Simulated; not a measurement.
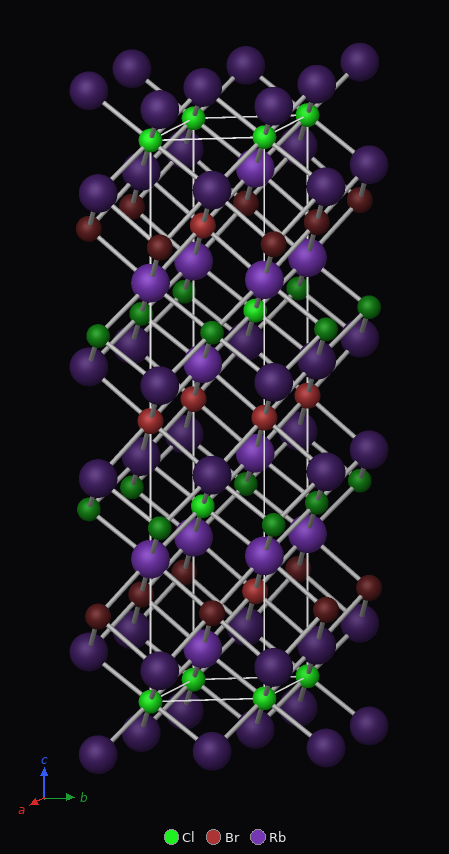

The figure gives a ball-and-stick picture of the atoms, viewed slightly off an axis. Atoms at the boundary of the conventional unit cell (the box) are drawn once for each face, edge or corner they touch. Atoms of adjacent cells appear where they bond to atoms in the box, in fainter colours.

Rb2BrCl, space group R-3m (No. 166), a = 4.707 Å, b = 4.707 Å, c = 23.462 Å, α = 90.00°, β = 90.00°, γ = 120.00°. Its origin is a structure type filled with these elements by a generator (whether the compound takes this form wasn't checked). The cell was then strained or its atoms displaced on purpose. An electronic-structure calculation with the program was run on it.

This one geometry was computed with an electronic-structure code (DFT, plane waves, PAW) at three levels of theory: r2SCAN, HSE06 and PBE. It was relaxed with r2SCAN and then strained.

How does the band gap change with the level of theory?

Answer. PBE: a gap of 4.51 eV, direct; r2SCAN: a gap of 5.10 eV, direct; HSE06: a gap of 5.69 eV, direct.

Collect the results in a table.

Answer.
| level | cutoff (eV) | k-mesh of the run's cell | gap (eV) | pressure (GPa) |
| --- | --- | --- | --- | --- |
| r2SCAN | 500 | 6×6×6 | 5.10 | 0.5 |
| HSE06 | 420 | 4×4×4 | 5.69 | 0.8 |
| PBE | 420 | 6×6×6 | 4.51 | 1.1 |

Gaps are taken on the k-mesh, the band path or extra points of each run.

Wall times with 4 atoms in the input: PBE single point, 6.2 s; r2SCAN single point, 13 s; HSE06 single point, 3.7 min. They ran on 4 threads (processor not recorded). Launch command: `dft run input.yaml --threads 4 --pin off --max-ram 3686MiB --backend cpu --events-out ev --progress --plain --runs-dir out`. The times give a sense of scale, and aren't a controlled comparison. The program was a development build.
